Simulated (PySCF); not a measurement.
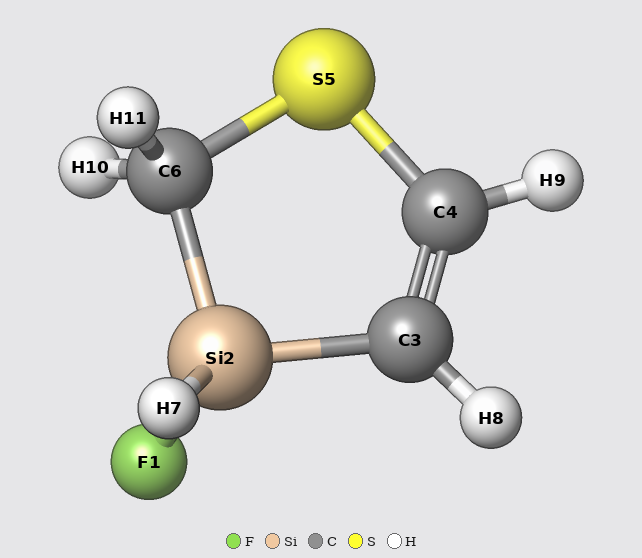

Computed geometry: PBE0-D3(BJ)/def2-SVP optimisation. No frequency run is at hand to confirm it as a minimum. Method: delta-SCF UKS SCAN, pcX-2 on the ionised atom, pcseg-1 elsewhere, spin-free X2C (PySCF 2.14.0).

Give the core-electron binding energies (to vacuum; p and d levels without spin–orbit splitting) of F1 1s, Si2 1s, Si2 2p, C3 1s, C4 1s, S5 1s, S5 2p, C6 1s.

| atom | level | binding energy (eV) |
| --- | --- | --- |
| F1 | 1s | 691.9 |
| Si2 | 1s | 1847.6 |
| Si2 | 2p | 107.9 |
| C3 | 1s | 289.8 |
| C4 | 1s | 291.4 |
| S5 | 1s | 2477.5 |
| S5 | 2p | 170.1 |
| C6 | 1s | 291.1 |

The PySCF run behind this (11 atoms in its input) took 56 s of wall time on one thread of Arm Neoverse V1, with a peak memory of 0.63 GiB. The host was shared, so the time is rough.
